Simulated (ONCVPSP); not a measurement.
# Fluorine: generating and testing an ONCV potential

Do these settings give a usable potential? It is generated, then checked for transferability, scattering, ghosts and hardness.

Method: ONCVPSP 4.0.1.1 (patched build), PBEsol, scalar-relativistic.

## 1. The design

The settings as typed:

- element: fluorine (F, Z = 9)
- type: optimised norm-conserving Vanderbilt (ONCV)
- frozen core: [He]
- valence charge: 7
- reference configuration: 2s2 2p5
- partial waves: 2s: rc 0.70 bohr, ncon 4, nbas 7, qcut 11.4 1/bohr, local; 2p: rc 1.40 bohr, ncon 3, nbas 7, qcut 8.4 1/bohr, 1 projector; d scattering state at 0.1 Ha: rc 1.45 bohr, ncon 4, nbas 8, qcut 5.8 1/bohr, 3 projectors, debl 2.2 Ha
- local potential: the s channel
- core correction: not asked for

An earlier all-electron run gives the scale for the radii.

All-electron outer shells of the reference configuration (PBEsol, scalar-relativistic, ld1.x):

| shell | level (eV) | outermost node (bohr) | outermost maximum (bohr) |
| --- | --- | --- | --- |
| 1s | -661.16 | – | 0.11 |
| 2s | -29.72 | 0.24 | 0.76 |
| 2p | -11.05 | – | 0.71 |

## 2. The generation run

F.dat reads:

```
# ATOM AND REFERENCE CONFIGURATION
# atsym  z   nc   nv     iexc    psfile
  F 9.00    1    2  -116133      upf
#
#   n    l    f
    1    0    2.00
    2    0    2.00
    2    1    5.00
#
# PSEUDOPOTENTIAL AND OPTIMIZATION
# lmax
    2
#
#   l,   rc,      ep,       ncon, nbas, qcut
    0    0.70    0.00    4    7   11.40
    1    1.40    0.00    3    7    8.40
    2    1.45    0.10    4    8    5.80
#
# LOCAL POTENTIAL
# lloc, lpopt,  rc(5),   dvloc0
    0    5    0.70    0.00
#
# VANDERBILT-KLEINMAN-BYLANDER PROJECTORs
# l, nproj, debl
    0    0    3.80
    1    1    0.80
    2    3    2.20
#
# MODEL CORE CHARGE
# icmod, fcfact, rcfact
    0    0.00    0.00
#
# LOG DERIVATIVE ANALYSIS
# epsh1, epsh2, depsh
   -3.00    5.00    0.02
#
# OUTPUT GRID
# rlmax, drl
    6.00    0.01
#
# TEST CONFIGURATIONS
# ncnf
    4
# nvcnf
#   n    l    f
    2
    2    0    2.00
    2    1    4.00
#
    2
    2    0    2.00
    2    1    3.00
#
    2
    2    0    2.00
    2    1    2.00
#
    2
    2    0    2.00
    2    1    4.50
#
```

Run with:

```sh
$ oncvpsp.x < F.dat > F.out
```

Output in F.out (without the consistency checks and plot data):

```text
ONCVPSP  (Optimized Norm-Conservinng Vanderbilt PSeudopotential)
scalar-relativistic version 4.0.1.1, modified

#   n    l    f        energy (Ha)
    1    0    2.00    -2.4297297E+01
    2    0    2.00    -1.0922101E+00
    2    1    5.00    -4.0614829E-01

Reference configufation results
  iterations    20
  all-electron total energy (Ha)   -9.94479506D+01

Begin loop to  construct optimized pseudo wave functions
and semi-local pseudopoentials for all angular momenta

Calculating optimized projector #   1

 for l=   0

    Fraction of norm inside rc  0.269061
    Optimizing pswf for qcut=  11.42 a_B^-1,  ecut=  65.24 Ha
    Residual kinetic energy error=  2.73D-04 Ha

    Energy error per electron        Cutoff
         Ha          eV             Ha
         0.01000     0.27211       40.97
         0.00100     0.02721       56.50
         0.00010     0.00272       99.78
         0.00001     0.00027      217.81

Calculating optimized projector #   1

 for l=   1

    Fraction of norm inside rc  0.747223
    Optimizing pswf for qcut=   8.40 a_B^-1,  ecut=  35.25 Ha
    Residual kinetic energy error=  3.21D-05 Ha

    Energy error per electron        Cutoff
         Ha          eV             Ha
         0.01000     0.27211       22.89
         0.00100     0.02721       28.54
         0.00010     0.00272       32.86
         0.00001     0.00027       80.15

   Wellstate for l =  2  n =  3
     eigenvalue =   0.1000
     asymptotic potential =   0.6000
     half-point radius = 21.2440

   Wellstate for l =  2  n =  4
     eigenvalue =   2.3000
     asymptotic potential =   2.8000
     half-point radius =  3.1845

   Wellstate for l =  2  n =  5
     eigenvalue =   4.5000
     asymptotic potential =   5.0000
     half-point radius =  3.0290

Calculating optimized projector #   1

 for l=   2

    Fraction of norm inside rc  0.000117
    Optimizing pswf for qcut=   5.79 a_B^-1,  ecut=  16.79 Ha
    Residual kinetic energy error=  1.80D-07 Ha

    Energy error per electron        Cutoff
         Ha          eV             Ha
         0.01000     0.27211        0.19
         0.00100     0.02721        0.42
         0.00010     0.00272        1.31
         0.00001     0.00027        5.41

Calculating optimized projector #   2

 for l=   2

    Fraction of norm inside rc  0.187893
    Optimizing pswf for qcut=   5.79 a_B^-1,  ecut=  16.79 Ha
    Residual kinetic energy error=  2.08D-03 Ha

    Energy error per electron        Cutoff
         Ha          eV             Ha
         0.01000     0.27211       12.24
         0.00100     0.02721       18.62
         0.00010     0.00272       36.45
         0.00001     0.00027       71.68

Calculating optimized projector #   3

 for l=   2

    Fraction of norm inside rc  0.151989
    Optimizing pswf for qcut=   5.79 a_B^-1,  ecut=  16.79 Ha
    Residual kinetic energy error=  1.27D-02 Ha

    Energy error per electron        Cutoff
         Ha          eV             Ha
         0.01000     0.27211       17.56
         0.00100     0.02721       24.06
         0.00010     0.00272       46.20
         0.00001     0.00027      140.98

Construct Vanderbilt / Kleinmman-Bylander projectors

B matrix Hermiticity error, ll=   2
   1   2    1.1527E-06
   1   3   -2.8123E-06
   2   3    8.7618E-05

  Orthonormal projector coefficients  8.1493E+01 -2.4455E+00 -2.0733E+00

Pseudoatom total energy  -23.589980

Diagnostic tests using Vanderbilt-Kleinman-Bylander pseudopotentials
  1 or more projectors used as specified by nproj input data

   l    rcore       rmatch      e in        delta e   norm test  slope test

   0   0.7004018   0.7216675  -1.0922101  -0.0000323   0.9999991   0.9999064

   1   1.4018870   1.4444513  -0.4061483  -0.0000526   0.9999869   0.9999174

   2   1.4531180   1.4972378   0.1000000   0.0000077   1.0000356   1.0000356
   2   1.4531180   1.4972378   2.3000000   0.0000296   1.0000831   1.0000831
   2   1.4531180   1.4972378   4.5000000   0.0000038   1.0001917   1.0001917

 Testing for bound ghosts
   n   l    E NL Schr. Eq   E Basis Diag.   E Cutoff

   2   1       -0.406201       -0.399968     78.49

 Testing for highly-localized positive-energy ghosts
       l    <radius>/rc     E Basis Diag.   E Cutoff

       2        0.714788       67.680415    208.03  WARNING - GHOST(+)

       2        0.873276      136.823484    208.03  WARNING - GHOST(+)

       2        0.850017      193.850177    208.03  WARNING - GHOST(+)

Test configuration 0

   n   l     f        eae           eps        diff
   1   0  2.0000  -24.29729709
   2   0  2.0000   -1.09221012   -1.09224241   -3.23D-05
   2   1  5.0000   -0.40614829   -0.40620087   -5.26D-05

    Total energies and differences
      AE_ref= -9.94479506D+01  AE_tst= -9.94479506D+01  dif=  0.00D+00
      PS_ref= -2.35899800D+01  PS_tst= -2.35899800D+01  dif= -5.33D-14
      PSP excitation error=  5.33D-14

Test configuration 1

   n   l     f        eae           eps        diff
   1   0  2.0000  -25.05871057
   2   0  2.0000   -1.73391728   -1.73574164   -1.82D-03
   2   1  4.0000   -1.03707069   -1.03371936    3.35D-03

    Total energies and differences
      AE_ref= -9.94479506D+01  AE_tst= -9.87380723D+01  dif=  7.10D-01
      PS_ref= -2.35899800D+01  PS_tst= -2.28811098D+01  dif=  7.09D-01
      PSP excitation error=  1.01D-03

Test configuration 2

   n   l     f        eae           eps        diff
   1   0  2.0000  -26.01773783
   2   0  2.0000   -2.48991970   -2.48886054    1.06D-03
   2   1  3.0000   -1.79621314   -1.77799577    1.82D-02

    Total energies and differences
      AE_ref= -9.94479506D+01  AE_tst= -9.73313756D+01  dif=  2.12D+00
      PS_ref= -2.35899800D+01  PS_tst= -2.14838003D+01  dif=  2.11D+00
      PSP excitation error=  1.04D-02

Test configuration 3

   n   l     f        eae           eps        diff
   1   0  2.0000  -27.15917811
   2   0  2.0000   -3.34176194   -3.32705785    1.47D-02
   2   1  2.0000   -2.66750771   -2.61371798    5.38D-02

    Total energies and differences
      AE_ref= -9.94479506D+01  AE_tst= -9.51084546D+01  dif=  4.34D+00
      PS_ref= -2.35899800D+01  PS_tst= -1.92946788D+01  dif=  4.30D+00
      PSP excitation error=  4.42D-02

Test configuration 4

   n   l     f        eae           eps        diff
   1   0  2.0000  -24.65183087
   2   0  2.0000   -1.39705573   -1.39822081   -1.17D-03
   2   1  4.5000   -0.70409978   -0.70334278    7.57D-04

    Total energies and differences
      AE_ref= -9.94479506D+01  AE_tst= -9.91719592D+01  dif=  2.76D-01
      PS_ref= -2.35899800D+01  PS_tst= -2.33140906D+01  dif=  2.76D-01
      PSP excitation error=  1.02D-04
```

Run time: 3 s. Hardware: 1 thread of Neoverse-V1, shared host.

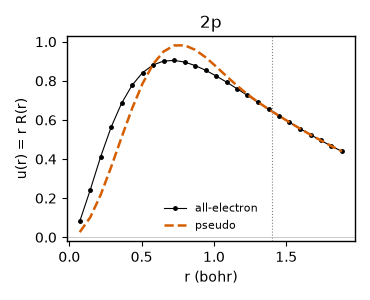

Bound waves of the atom and their pseudo partners (2p), with the matching radii dotted. The curves join 26 sampled radii.

## 3. Transferability, from the output's test configurations

Excitation and ionisation energies from 2s2 2p5, with the error of the potential.

```csv
valence configuration,charge,ΔE all-electron (eV),error AE − PS (meV)
2s2 2p4,+1,19.317,+27
2s2 2p3,+2,57.595,+283
2s2 2p2,+3,118.084,+1203
2s2 2p4.5,+0.5,7.510,+2.8
```

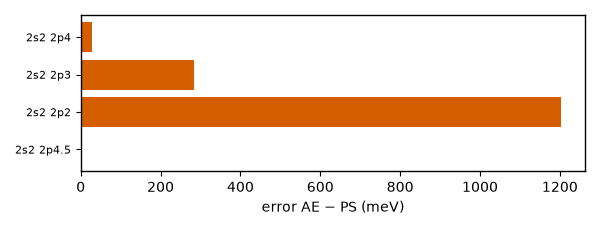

Error of the potential in each test configuration.

## 4. Does it scatter like the atom?

Taken from the files of the generation run. The phase is arctan(r·R′/R) of the radial function R, unwrapped, with energies in Ha. A pole is an energy at which the radial function vanishes at the test radius. The pseudo phase is shifted by a multiple of π to meet the all-electron one at the reference energy. Levels narrower than the energy grid can be missing from the poles. The last column is the largest difference on the grid between −0.5 and +0.5 Ha.

| channel | radius (bohr) | reference (Ha) | poles AE | poles PS | window around the reference with phases within 0.05 rad (Ha) | largest difference near zero (rad) |
| --- | --- | --- | --- | --- | --- | --- |
| s | 0.71 | -1.09 | none | none | the whole range | 0.001 |
| p | 1.42 | -0.41 | 0.37 | 0.40 | below 1.5 | 0.007 |
| d | 1.47 | 0.10 | none | none | the whole range | 0.000 |

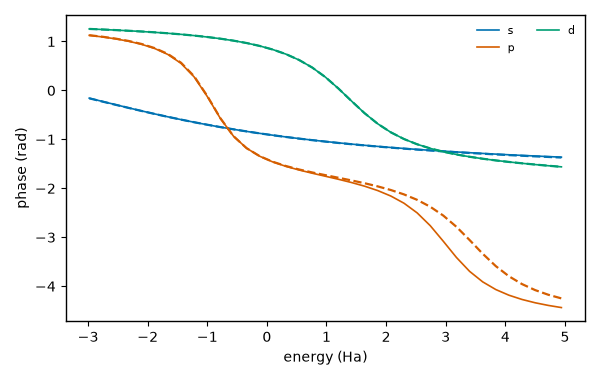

Phases by channel: all-electron solid, pseudo dashed.

## 5. Convergence and ghost test

Read off the output, the cutoffs (Ha) at which the residual kinetic energy of the hardest occupied pseudo-wave falls to 1 and 0.1 mHa per electron: 56 Ha and 100 Ha.

The program's own ghost test: no bound ghost flagged; GHOST(+) flagged for d at 1841.7 eV, d at 3723.2 eV, d at 5274.9 eV.

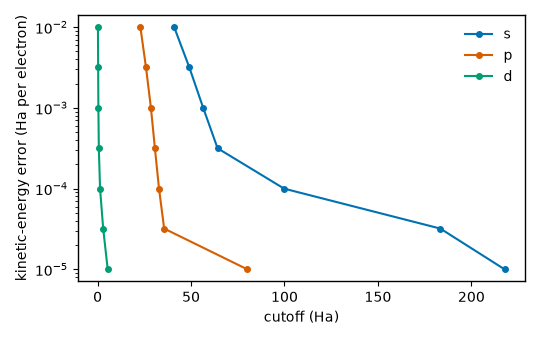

Convergence profile of the first projector's wave in each channel.

## 6. Summary of results

| quantity | value |
| --- | --- |
| cutoffs for 1 and 0.1 mHa per electron, occupied waves | 56 Ha and 100 Ha |
| bound ghosts | none found |
| GHOST(+) flags | d at 1842 eV, d at 3723 eV (1 near or above the test basis's cutoff) |
| largest test error (AE − PS) | +1203 meV, for 2s2 2p2 |
| largest phase difference near zero energy, channels read | 0.007 rad |

In words: By total energies transferability is poor: the largest error is 1203 meV on 118.1 eV, for 2s2 2p2. That test lies far up in energy; among those under 40 eV, nearer to bonding, the largest error is 27 meV. By its cutoff, 56 Ha for the looser tolerance, it is hard. At the looser tolerance the 2s wave is the slowest; 2p needs 29 Ha. It is free of bound ghosts as far as tested. Near zero energy the phases of the channels with partial waves agree within 0.007 rad. The program also flags highly localised states, GHOST(+) (d). All of this concerns the isolated atom, not yet a solid.
